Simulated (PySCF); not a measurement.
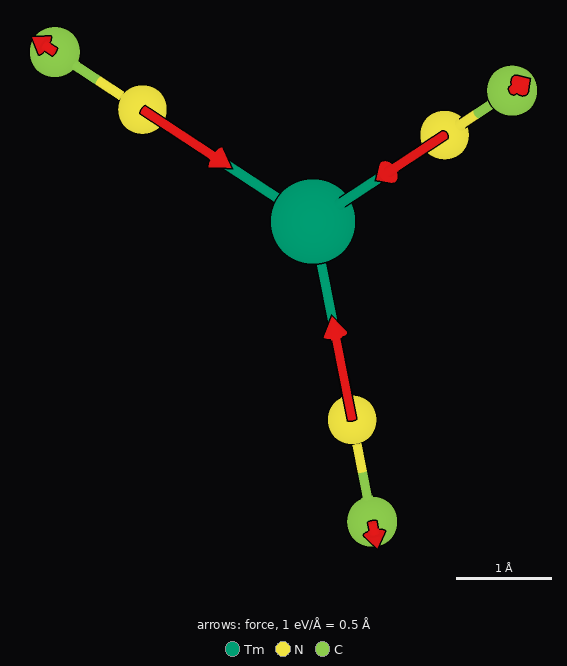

Starting geometry of TmC3N3 with the computed forces as red arrows. A ball-and-stick model, seen at a tilt.

Level of theory: PySCF 2.14.0, RKS PBE0, Tm lcecp-1-SVP with ECP58, N def2-SVP, C def2-SVP; non-relativistic Hamiltonian with scalar-relativistic core potentials; density fitting.

Input
```
mol = gto.M(atom='''
Tm    -0.00000     0.00000    -0.00000
N      2.29707     0.00001    -0.00000
C      3.47712     0.00001    -0.00000
N     -1.14854     1.98932     0.00000
C     -1.73857     3.01127     0.00000
N     -1.14853    -1.98933    -0.00000
C     -1.73855    -3.01129    -0.00000''',
    basis={'Tm': 'lcecp-1-SVP', 'N': 'def2-SVP', 'C': 'def2-SVP'},
    ecp={'Tm': 'lcecp-1-SVP'},
    charge=0, spin=0)
mf = dft.RKS(mol, xc='PBE0')
mf.grids.atom_grid = (50, 194)  # f atoms: at least (60, 302), unpruned
mf = mf.density_fit()  # Tm AutoAux, N def2-universal-JKFIT, C def2-universal-JKFIT
mf.conv_tol = 1e-08; mf.max_cycle = 55
mf.kernel(dm0)
# quasi-Newton relaxation in Cartesian coordinates to a largest gradient under 0.00045 Eh/bohr, steps kept in the point group
```

Launched with:
```bash
OMP_NUM_THREADS=2 python run.py
```

Question: Is this structure relaxed? If not, where do the atoms go?

Answer: It isn't relaxed: the largest force vector, on N atoms, is 2.45 eV/Å. The final displacements follow the starting forces only in part (cosine between the two patterns 0.52). The largest moves after the best rigid fit, 0.14 Å, are those of N2, N4 and N6. Largest moves by element: N 0.14 Å, C 0.13 Å. Tm stays in place. Near-neighbour distances that change, for instance: Tm1–N2 2.297 → 2.162 Å, N2–C3 1.180 → 1.187 Å. Over 4 geometry steps the energy falls by 0.401 eV. The largest force component goes from 2.5 to 0.0028 eV/Å. The run took 24 s on 2 threads of Arm Neoverse V2, on a shared host, peak memory 0.95 GiB.
